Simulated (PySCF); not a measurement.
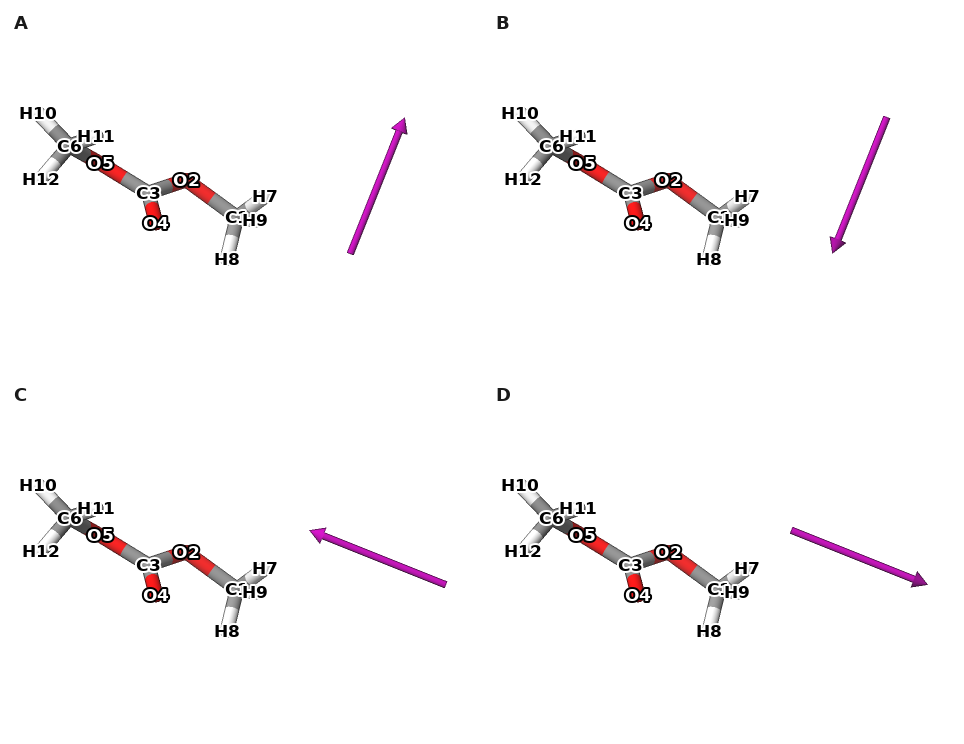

The same molecule four times, each with an arrow. Geometry: a frame of a GFN2-xTB molecular-dynamics simulation, not a minimum. Level of theory: PBE0/def2-SVPD, gas phase (PySCF 2.14.0).

### Which arrow points along the dipole moment, from the negative to the positive end?

A. The dipole moment is 0.58 D; it points from the side of O4, H8, H12 to the side of H7 (the outermost atoms at the two ends).

Time and hardware: the TDDFT PBE0/def2-SVPD run behind this (12 atoms in its input) needed 14 s of wall time on one thread of Intel Xeon Platinum 8559C, with a peak memory of 0.73 GiB. The host was shared with other jobs.
